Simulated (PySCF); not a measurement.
# C₃HFN₂: what the fields show

Input

```
{"job": {"kind": "nmr", "xc": "PBE0", "basis": "pcSseg-1", "pop": false}, "charge": 0, "multiplicity": 1}
N     -2.363400    -1.541000     0.819800
C     -1.576900    -0.706200     0.667000
C     -0.582800     0.217400     0.313800
F     -1.009300     1.145800    -0.584900
C      0.538900    -0.476100    -0.478200
N      1.297600    -1.134100    -0.991300
H     -0.109000     0.767200     1.151200
```

Run with:

```sh
OMP_NUM_THREADS=1 python probes_run.py task.json out
```

Geometry: GFN2-xTB, MD frame at 250 fs, 600 K.

All numbers below come from PBE0/pcSseg-1, SCF density, gas phase, non-relativistic (PySCF).

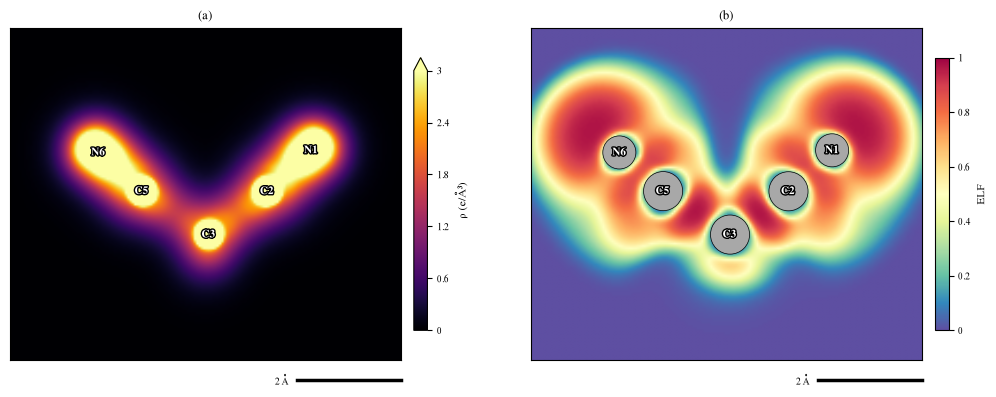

Figure 1. (a) electron density; (b) ELF on the plane of atoms C2, C3 and C5. Grey discs cover the atomic cores in the ELF map.

### Describe what can be read from this map.

- The section cuts through N and C sites.
- C–N (1.13 Å): ρ is about 3.7 e/Å³ halfway; the ELF peaks at about 0.85 between the atoms; a multiple bond.
- C–C (1.40 Å): the density is about 2 e/Å³ at the midpoint; the ELF peaks at about 0.95 between the atoms (a covalent bond).
- C–C (1.54 Å): ρ at the midpoint is about 1.6 e/Å³; the ELF peaks at about 0.95 between the atoms, as expected for a shared electron pair.
- The ELF also peaks beside N6 and N1, away from the bonds: lone-pair regions.

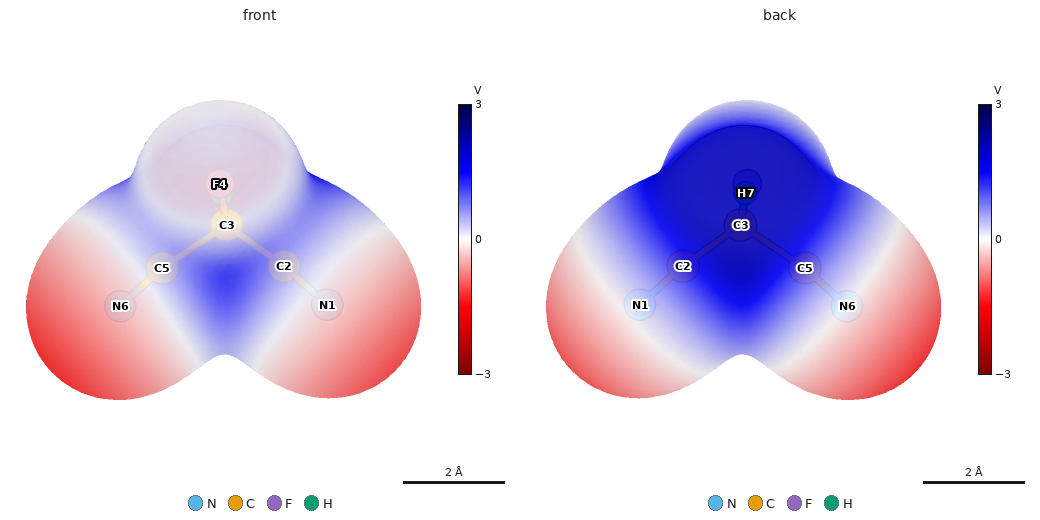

Figure 2. The electrostatic potential painted on the density surface at 0.001 e/bohr³, seen from the front and from behind; red is negative and blue positive.

### Where is the surface potential most negative and most positive?

The most negative region (about −1.2 V) lies over N6, the most positive (about +2.0 V) over C3 and H7. N6 is a likely acceptor of a hydrogen bond.

### How polar is the molecule by this calculation?

Its dipole moment is 3.24 D.

The PBE0/pcSseg-1 NMR shielding run behind this (7 atoms in its input) needed 20 s of wall time on one thread (processor not recorded).
